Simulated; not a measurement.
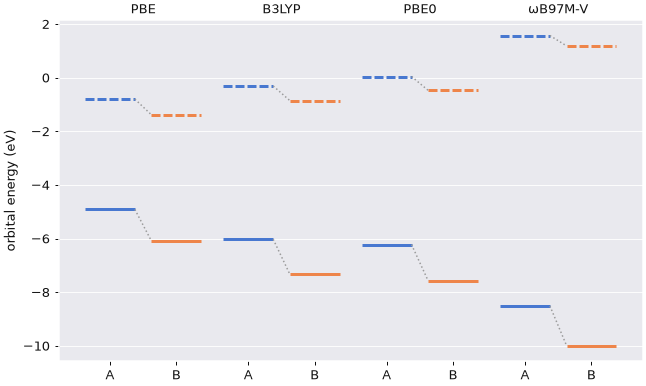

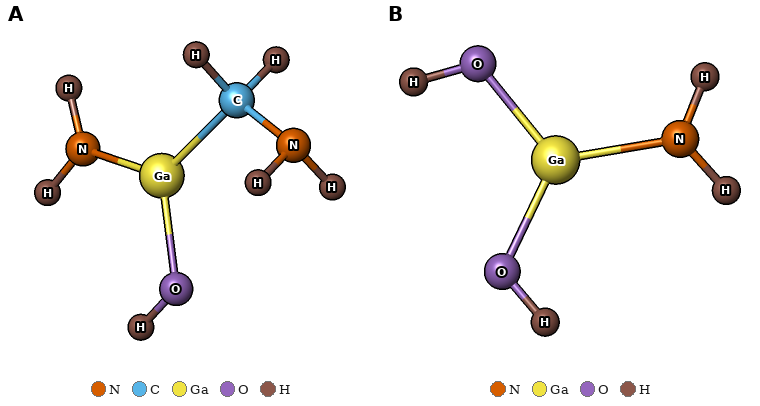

One change: A, CH₇GaN₂O (SMILES N[CH2][Ga]([NH2])[OH]), becomes B, GaNH₄O₂ (SMILES [NH2][Ga]([OH])[OH]). CH₄N (bound through C) on Ga is replaced by OH. HOMO (solid) and LUMO (dashed) computed in def2-TZVPP at PBE0-D4/def2-TZVP geometries, both minima by their frequencies, gas phase. Empty levels above zero depend strongly on the basis.

**What does the change do to HOMO and LUMO?**

PBE: the HOMO falls by 1.18 eV, the LUMO falls by 0.59 eV, and the separation goes from 4.11 to 4.71 eV. B3LYP: the HOMO falls by 1.30 eV, the LUMO falls by 0.54 eV, and the separation goes from 5.72 to 6.48 eV. PBE0: the HOMO falls by 1.35 eV, the LUMO falls by 0.52 eV, and the separation goes from 6.27 to 7.10 eV. ωB97M-V: the HOMO falls by 1.47 eV, the LUMO falls by 0.39 eV, and the separation goes from 10.08 to 11.17 eV.

**Do the functionals agree on the effect?**

They agree on the direction for both levels; the HOMO shift lies between −1.47 and −1.18 eV and the LUMO shift between −0.59 and −0.39 eV, while the separations themselves differ by up to 6.5 eV between functionals.

Note: one conformer of each flexible molecule.
